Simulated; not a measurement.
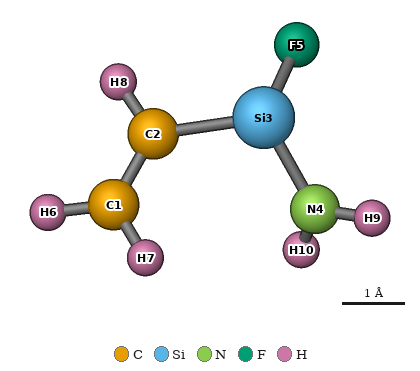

**Figure 1.** The structure as given in the input (ball-and-stick view, seen at a tilt; atoms are numbered from 1 in the order of the input).

## Two runs on C2H5FNSi

System: C2H5FNSi, multiplicity 2.
Method of run 1: UKS PBE-D4/def2-TZVPP.

The geometry comes from this level: PBE0-D4/def2-TZVP. Text and figures count atoms from 1; the logs count them from 0 in places.

**Input, run 1**
```yaml
crystal:
  periodic: [false, false, false]
  atoms:
    - {symbol: C, position_ang: [-0.738328, 1.181180, -0.941933]}
    - {symbol: C, position_ang: [-0.674199, -0.150418, -0.916980]}
    - {symbol: Si, position_ang: [0.665958, -1.076581, -0.046202]}
    - {symbol: N, position_ang: [1.160306, -0.187034, 1.316747]}
    - {symbol: F, position_ang: [0.086702, -2.544310, 0.286282]}
    - {symbol: H, position_ang: [-1.512538, 1.711641, -1.489140]}
    - {symbol: H, position_ang: [-0.013912, 1.795413, -0.414643]}
    - {symbol: H, position_ang: [-1.408315, -0.721518, -1.482216]}
    - {symbol: H, position_ang: [2.016613, -0.382512, 1.806147]}
    - {symbol: H, position_ang: [0.500911, 0.322940, 1.884938]}
basis:
  gaussian: {orbitals: def2-TZVPP}
magnetization: {spin_polarized: true, initial_magnetization: 1}
hamiltonian: {xc: pbe, dispersion: d4}
output: {forces: true, orbitals: {seedname: orbitals}}
```

Hardware: 4 CPU threads, shared host.

**Output (run 1)**
```
Functional definition: PBE
  parameter kappa = 0.804
  parameter beta = 0.06672455060314922
  exchange = pbe_x(kappa = kappa, mu = beta*pi^2/3)
  correlation = pbe_c(beta = beta)
1254 factors; their error is unknown
mean field evaluation 1: about -14204.8509 eV, gradient 7.6e1 eV
mean field evaluation 2: about -14062.3941 eV, gradient 1.6e2 eV
mean field evaluation 4: about -14223.2041 eV, gradient 4.0e1 eV
mean field evaluation 8: about -14232.4125 eV, gradient 7.6e-1 eV
mean field evaluation 16: about -14232.3895 eV, gradient 5.3e-4 eV
mean field -14232.38951581 eV, -523.0306676460 hartree, gradient 2.8e-5 eV, S^2 0.752536; 0 other end points of the search recorded, 0 dependent functions left out
the calculation of the forces begins
reference -14232.38955842 eV, -523.0306692119 hartree; 24, 23 occupied and 212, 213 virtual orbitals, 1254 factors
Total energy: -14232.60435219 eV, -523.0385627372 hartree
Atom 0 at    -0.738328     1.181180    -0.941933 Å, force    -0.028374     0.386999    -0.019851 eV/Å
Atom 1 at    -0.674199    -0.150418    -0.916980 Å, force     0.071083    -0.375173     0.047698 eV/Å
Atom 2 at     0.665958    -1.076581    -0.046202 Å, force     0.176677     0.238728    -0.329087 eV/Å
Atom 3 at     1.160306    -0.187034     1.316747 Å, force     0.069304     0.081063    -0.077688 eV/Å
Atom 4 at     0.086702    -2.544310     0.286282 Å, force    -0.197826    -0.603079     0.111698 eV/Å
Atom 5 at    -1.512538     1.711641    -1.489140 Å, force    -0.162992     0.124930    -0.110503 eV/Å
Atom 6 at    -0.013912     1.795413    -0.414643 Å, force     0.146279     0.141823     0.104860 eV/Å
Atom 7 at    -1.408315    -0.721518    -1.482216 Å, force    -0.141987    -0.138440    -0.118322 eV/Å
Atom 8 at     2.016613    -0.382512     1.806147 Å, force     0.288455    -0.054918     0.181109 eV/Å
Atom 9 at     0.500911     0.322940     1.884938 Å, force    -0.220620     0.198067     0.210087 eV/Å
Dipole moment:     0.026294     0.380901     0.178326 e Å
```

The input of run 2 differs as follows (lines with − go, lines with + come):
```diff
-hamiltonian: {xc: pbe, dispersion: d4}
+hamiltonian: {xc: {name: wB97M-V}}
```

What does this change do to the results?

The total energies belong to different models, so their difference says nothing on which is more stable or more accurate. The largest force goes from 0.644 to 0.234 eV/Å. The HOMO goes from −4.62 to −7.51 eV. The LUMO goes from −2.95 to −0.37 eV. The dipole moment goes from 2.02 to 2.07 D.

**Output (run 2)**
```
Functional definition: wB97M-V
  parameter omega = 0.3/bohr
  parameter cx = 0.15
  parameter cx01 = 1.007
  parameter cx10 = 0.259
  parameter css00 = 0.443
  parameter css04 = -1.437
  parameter css10 = -4.535
  parameter css20 = -3.390
  parameter css43 = 4.278
  parameter cos00 = 1.000
  parameter cos10 = 1.358
  parameter cos20 = 2.924
  parameter cos21 = -8.812
  parameter cos60 = -1.390
  parameter cos61 = 9.142
  parameter b = 6.0
  parameter c = 0.01
  gx(w, u) = 1 - cx + cx01*u + cx10*w
  gss(w, u) = css00 + css04*u^4 + css10*w + css20*w^2 + css43*w^4*u^3
  gos(w, u) = cos00 + cos10*w + (cos20 + cos21*u)*w^2 + (cos60 + cos61*u)*w^6
  exchange = spin_sum(e_x_unif_sr(omega)*gx(b97_w, b97_u_x)) + cx*exact_x_sr(omega) + exact_x_lr(omega)
  correlation = spin_sum(e_c_pw_mod_same_spin*gss(b97_w, b97_u_same))
      + integral(e_c_pw_mod_opposite_spin*gos(b97_w_opposite, b97_u_opposite)) + vv10(b, c)
1257 factors; their error is unknown
292 factors; integrals over basis functions are off by at most 9.4e-6 eV
mean field evaluation 1: about -14232.2645 eV, gradient 4.6e1 eV
mean field evaluation 2: about -14234.0643 eV, gradient 4.3e1 eV
mean field evaluation 4: about -14240.8496 eV, gradient 2.0e0 eV
mean field evaluation 8: about -14240.9082 eV, gradient 1.7e-1 eV
mean field evaluation 16: about -14240.9138 eV, gradient 3.3e-3 eV
mean field -14240.91383491 eV, -523.3439305947 hartree, gradient 7.9e-5 eV, S^2 0.752731; 0 other end points of the search recorded, 0 dependent functions left out
the calculation of the forces begins
reference -14240.91388190 eV, -523.3439323218 hartree; 24, 23 occupied and 212, 213 virtual orbitals, 1257 factors
Total energy: -14240.91388190 eV, -523.3439323218 hartree
Atom 0 at    -0.738328     1.181180    -0.941933 Å, force    -0.004702     0.009269    -0.000428 eV/Å
Atom 1 at    -0.674199    -0.150418    -0.916980 Å, force    -0.125366     0.055509    -0.045274 eV/Å
Atom 2 at     0.665958    -1.076581    -0.046202 Å, force     0.168642     0.049788    -0.154764 eV/Å
Atom 3 at     1.160306    -0.187034     1.316747 Å, force     0.001102     0.046908     0.101855 eV/Å
Atom 4 at     0.086702    -2.544310     0.286282 Å, force    -0.087487    -0.131804     0.051760 eV/Å
Atom 5 at    -1.512538     1.711641    -1.489140 Å, force     0.063917    -0.053767     0.045168 eV/Å
Atom 6 at    -0.013912     1.795413    -0.414643 Å, force    -0.048063    -0.056560    -0.035419 eV/Å
Atom 7 at    -1.408315    -0.721518    -1.482216 Å, force     0.044755     0.061519     0.038435 eV/Å
Atom 8 at     2.016613    -0.382512     1.806147 Å, force    -0.029924     0.016479    -0.002090 eV/Å
Atom 9 at     0.500911     0.322940     1.884938 Å, force     0.017126     0.002659     0.000756 eV/Å
Dipole moment:     0.033452     0.398353     0.160832 e Å
```

**The two runs side by side**

```csv
quantity,run 1,run 2
outcome,converged,converged
total energy (hartree),−523.038563,−523.343932
HOMO (eV),−4.62,−7.51
LUMO (eV),−2.95,−0.37
dipole moment (D),2.02,2.07
⟨S²⟩,0.753,0.753
largest force (eV/Å),0.644,0.234
basis functions,236,236
wall time (shared host),2.8 s,12 s
```

Hardware for the timed run behind this: 4 threads of Arm Neoverse V2. The machine was shared, and the program was a development build.
